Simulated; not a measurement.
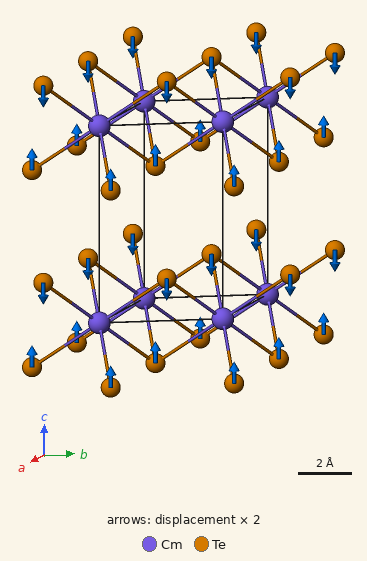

This is a relaxation of solid CmTe₂ (built on the CdI2 type) (coarse preliminary run). The starting structure is drawn; blue arrows show the displacements (the part carried along by the change of the cell is left out), magnified 2 times.

Style: ball-and-stick. Shown: the cell of the calculation, slightly off an axis.

Computed with an electronic-structure code, DFT PBE+U, scalar-relativistic, plane waves, PAW. Settings: plane-wave cutoff 420 eV; k-point mesh 6 × 6 × 4; occupations gaussian; smearing width 0.05 eV; U Cm 4.0 eV; collinear spin; cell relaxed at fixed volume; force threshold 0.04 eV/Å; at most 40 steps.

Which element moves most?

Answer. Tellurium: up to 0.43 Å, against 0.00 Å for curium.

Describe the change and its energy.

Answer. After 7 accepted moves (8 points after the start) the energy has fallen by 169 meV per atom. Largest force component: 1 eV/Å at the start, 0.013 eV/Å at the end. The pressure goes from −4.99 to −0.24 GPa. The SCF was repeated once at an unchanged geometry on a basis and grid sized afresh for the cell, which shifted the energy by 2.4 meV per atom at most. The largest moves relative to the cell, 0.43 Å, are those of Te atoms. Cm stays in place. The drawn cell changes at constant volume: a = b 4.751 → 4.460 Å (−6.1 %), c 7.665 → 8.698 Å (+13.5 %). Some distances before and after: Cm–Te 3.355 → 3.120 Å. The space group stays P-3m1 (No. 164). The run may lie on a higher electronic state than the lowest, so the end point isn't shown to be the ground-state structure.

The PBE+U fixed-volume relaxation behind this (3 atoms in its input) needed 74 s on 2 threads of Arm Neoverse V2. The command was `dft run input.yaml --threads 2 --pin off --max-ram 3072MiB --backend cpu --events-out ev --progress --plain --runs-dir out`. The host was shared with other jobs. The program was a development build.
